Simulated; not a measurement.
```xyz
21

Ga    1.0894   -2.3796    2.6505
H     1.7345   -1.4031    3.6678
Cl    2.3169   -3.5888    1.3539
Cl   -0.8683   -3.2094    3.0094
Sn   -0.2721    0.6639   -0.6778
C     0.3962   -0.6636    0.9220
C     0.2662    2.6551   -0.1057
C    -2.3919    0.4281   -0.8360
C     0.7394    0.0478   -2.4587
H    -0.1288   -0.3466    1.8243
H     0.1024   -1.6604    0.5862
H     1.4779   -0.5396    0.9916
H     1.3465    2.7326    0.0224
H    -0.0455    3.3635   -0.8746
H    -0.2200    2.9232    0.8330
H    -2.7834    1.0645   -1.6308
H    -2.8730    0.7041    0.1029
H    -2.6382   -0.6095   -1.0643
H     0.4354    0.6723   -3.2998
H     0.4976   -0.9907   -2.6876
H     1.8186    0.1360   -2.3289
```

The reactant side of a reaction path; geometry: PBE0-D4/def2-TZVP; core potentials replace the inner electrons of Sn.

The calculation used RKS PBE0-D4/def2-TZVPP.

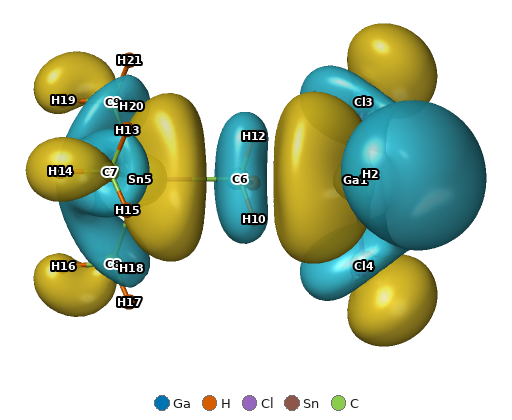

Cl2GaH···C4H12Sn. The LUMO at ±0.04 Å⁻³ᐟ² (yellow and cyan are the two phases), seen across its widest extent.

### What is the character of this orbital?

Its weight (Hirshfeld) is mainly on Ga1 (about 40 %), Sn5 (about 10 %), Cl4 (about 10 %), Cl3 (about 10 %), C6 (about 10 %) and H2 (about 10 %). Its energy is −0.68 eV.

Cost: the PBE0-D4/def2-TZVPP run behind this (21 atoms in its input) took 1.9 s on one NVIDIA H100 GPU, with 11 threads of AMD EPYC 7R13. Command: `dft run in.yaml --threads 11 --pin off --events-out ev --progress --plain --max-ram 120832MiB --backend cuda --devices 0, --max-vram 75GiB`. The host was shared, and the program was a development build.
